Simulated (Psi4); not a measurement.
# C2H3AlF2 (SMILES C=[CH][Al]([F])[F]): B3LYP/6-31G(d) (Cartesian functions)

Aim: the energy change on altering one bond length of C2H3AlF2 at B3LYP/6-31G* (Cartesian functions), from 2 runs. 

The results are computed with Psi4 1.11.

**1. The system as given**

C2H3AlF2: 8 atoms, total charge 0, spin state singlet. SMILES: `C=[CH][Al]([F])[F]`. The shape is that of a PBE0-D4/def2-TZVP optimisation.

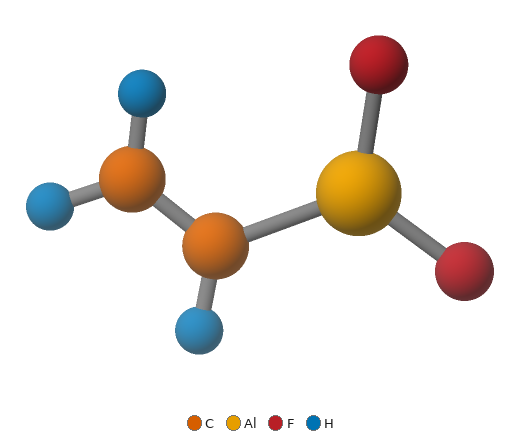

Viewed from a chosen angle; carbon orange, aluminium amber, fluorine red, hydrogen blue.

**2. The energy at B3LYP/6-31G(d) (Cartesian functions)**

File c2h3alf2.dat:

```
memory 2.2 GB

molecule geom {
  0 1
  C      0.445300     0.001300     1.323800
  C     -0.228200    -0.569400     0.322600
  Al    -0.280600     0.251400    -1.407900
  F     -1.090500    -0.401900    -2.677800
  F      0.509600     1.669800    -1.660300
  H      0.981300     0.938700     1.198400
  H      0.494600    -0.438800     2.317600
  H     -0.739400    -1.508200     0.528100
  units angstrom
  symmetry c1
}

set globals {
  basis                6-31G*
  puream               false
  e_convergence        1e-09
  d_convergence        1e-08
  scf_type             pk
  dft_radial_points    99
  dft_spherical_points 590
}

energy('b3lyp')
print_variables()
```

Launch:

```console
$ psi4 c2h3alf2.dat c2h3alf2.out -n 1
```

c2h3alf2.out:

```text
[...]
  Running in c1 symmetry.
[...]
  Nuclear repulsion =  202.225490550391129
[...]
  Multiplicity = 1
[...]
  Nalpha       = 23
  Nbeta        = 23
[...]
    Number of basis functions: 85
[...]
   @RKS iter   1:  -519.92925893118729   -6.69968e-01   1.02386e-02 ADIIS/DIIS
[...]
   @RKS iter  12:  -520.26143338368138   -1.36424e-12   1.25011e-09 DIIS
[...]
    Orbital Energies [Eh]
    ---------------------
    Doubly Occupied:
       1A    -56.065261     2A    -24.661582     3A    -24.661406
       4A    -10.211472     5A    -10.189070     6A     -4.155848
       7A     -2.712949     8A     -2.707988     9A     -2.705468
      10A     -1.141242    11A     -1.132768    12A     -0.770732
      13A     -0.580189    14A     -0.481812    15A     -0.460806
      16A     -0.430472    17A     -0.420465    18A     -0.407599
      19A     -0.400066    20A     -0.390452    21A     -0.383186
      22A     -0.317087    23A     -0.293526
[...]
  @RKS Final Energy:  -520.26143338368138
   => Energetics <=
    Nuclear Repulsion Energy =            202.2254905503911289
    One-Electron Energy =               -1123.7080573771156651
    Two-Electron Energy =                 442.9752256239493136
    DFT Exchange-Correlation Energy =     -41.7540921809061487
    Empirical Dispersion Energy =           0.0000000000000000
    VV10 Nonlocal Energy =                  0.0000000000000000
    Total Energy =                       -520.2614333836813785
[...]
 Multipole Moments:
 ------------------------------------------------------------------------------------
     Multipole            Electronic (a.u.)      Nuclear  (a.u.)        Total (a.u.)
 ------------------------------------------------------------------------------------
 L = 1.  Multiply by 2.5417464519 to convert [e a0] to [Debye]
 Dipole X            :         -1.4178396            1.4983895            0.0805499
 Dipole Y            :          2.0648145           -2.3740520           -0.3092375
 Dipole Z            :         -8.3468133            9.1874944            0.8406810
 Magnitude           :                                                    0.8993669
[...]
```

It took 20 s on 1 thread of AMD EPYC 7R43 (Zen 3), shared host; peak memory 1.2 GiB.

**3. The distorted shape: energy and forces at B3LYP/6-31G(d) (Cartesian functions)**

File c2h3alf2.in:

```
memory 2.2 GB

molecule {
  0 1
  C      0.33506545    -0.88322964     2.62010149
  C     -0.93766510    -1.96169634     0.72810770
  Al    -1.03668674    -0.41060914    -2.54206336
  F     -2.56717593    -1.64516722    -4.94182657
  F      0.45657484     2.26977839    -3.01903024
  H      1.85438825     1.77388591     2.26464779
  H      0.42822895    -1.71489811     4.49811131
  H     -1.90369309    -3.73577123     1.11644641
  units au
  symmetry c1
}

set globals {
  basis                6-31G*
  puream               false
  e_convergence        1e-09
  d_convergence        1e-08
  scf_type             pk
  dft_radial_points    99
  dft_spherical_points 590
}

result, w = gradient("b3lyp", return_wfn=True)
oeprop(w, "QUADRUPOLE", "WIBERG_LOWDIN_INDICES", "MULLIKEN_CHARGES", title="B3LYP")
```

Launch:

```console
$ psi4 -n 1 c2h3alf2.in c2h3alf2.out
```

c2h3alf2.out, shortened:

```text
[...]
  Running in c1 symmetry.
[...]
  Nuclear repulsion =  200.738402436213477
[...]
  Multiplicity = 1
[...]
  Nalpha       = 23
  Nbeta        = 23
[...]
    Number of basis functions: 85
[...]
   @RKS iter   1:  -519.80988661014214   -7.08977e-01   1.05969e-02 DIIS/ADIIS
[...]
   @RKS iter  12:  -520.18547096432997   -5.57066e-12   4.74667e-09 DIIS
[...]
  @RKS Final Energy:  -520.18547096432997
   => Energetics <=
    Nuclear Repulsion Energy =            200.7384024362134767
    One-Electron Energy =               -1120.6560145329524403
    Two-Electron Energy =                 441.3773610950984789
    DFT Exchange-Correlation Energy =     -41.6452199626895236
    Empirical Dispersion Energy =           0.0000000000000000
    VV10 Nonlocal Energy =                  0.0000000000000000
    Total Energy =                       -520.1854709643299657
[...]
  -Total Gradient:
     Atom            X                  Y                   Z
    ------   -----------------  -----------------  -----------------
       1       -0.033653378321    -0.061211291933     0.012314752584
       2       -0.004886183896    -0.009292359334     0.002590994896
       3       -0.001366428259    -0.000610476955    -0.003092409571
       4        0.002940658628     0.002458730262     0.004446220034
       5       -0.002012809202    -0.004259283686     0.001883242330
       6        0.044942608999     0.079277428332    -0.011797099430
       7       -0.006527266084    -0.008798882285    -0.003449070946
       8        0.000586005460     0.002471385971    -0.002891766591
[...]
 Multipole Moments:
 ------------------------------------------------------------------------------------
     Multipole            Electronic (a.u.)      Nuclear  (a.u.)        Total (a.u.)
[...]
  Mulliken Charges: (a.u.)
   Center  Symbol    Alpha    Beta     Spin     Total
       1     C     3.10986  3.10986  0.00000 -0.21971
       2     C     3.14778  3.14778  0.00000 -0.29556
       3    AL     5.99831  5.99831  0.00000  1.00338
       4     F     4.71885  4.71885  0.00000 -0.43771
       5     F     4.71928  4.71928  0.00000 -0.43856
       6     H     0.47191  0.47191  0.00000  0.05617
       7     H     0.41732  0.41732  0.00000  0.16535
       8     H     0.41668  0.41668  0.00000  0.16664
   Total alpha = 23.00000, Total beta = 23.00000, Total charge = -0.00000
[...]
```

Wall time 26 s (1 thread of AMD EPYC 7R43 (Zen 3), shared host); peak memory 1.2 GiB.

**4. Results**

At B3LYP/6-31G* (Cartesian functions):

```
                                                         quantity          value
                                        first shape: total energy  -520.26143 Eh
                                       first shape: dipole moment         2.29 D
                                         first shape: HOMO energy       -7.99 eV
                                         first shape: LUMO energy       -1.18 eV
                                       first shape: HOMO–LUMO gap        6.81 eV
                                    distorted shape: total energy  -520.18547 Eh
                                   distorted shape: dipole moment         2.37 D
                                     distorted shape: HOMO energy       -8.12 eV
                                     distorted shape: LUMO energy       -1.23 eV
                                   distorted shape: HOMO–LUMO gap        6.89 eV
                        distorted shape: largest force on an atom     4.725 eV/Å
energy change with the C1–H6 bond stretched from 1.087 to 1.631 Å       2.067 eV
```

**Reading.** With the C1–H6 bond stretched from 1.087 to 1.631 Å the energy rises by 2.07 eV (48 kcal/mol). The first shape isn't relaxed at this level, so the change isn't measured from a minimum.
